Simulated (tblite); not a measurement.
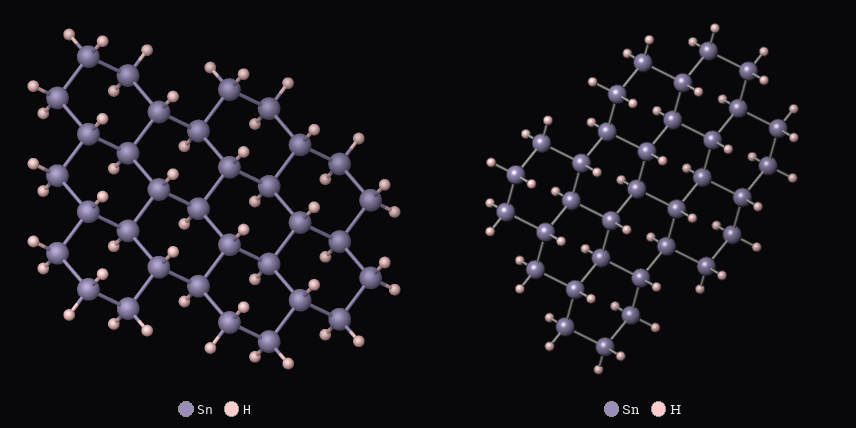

Two views of one molecule.

Geometry: a distorted geometry made from a computed force field structure, not a minimum.

Describe the molecule.

It has 81 atoms: 33 tin and 48 hydrogen (Sn33H48).

Cost: the GFN1-xTB geometry optimisation behind this (81 atoms in its input) took 25 s of wall time on 8 threads of Arm Neoverse V1, with a peak memory of 0.14 GiB. The host was shared with other jobs, which can slow a run.
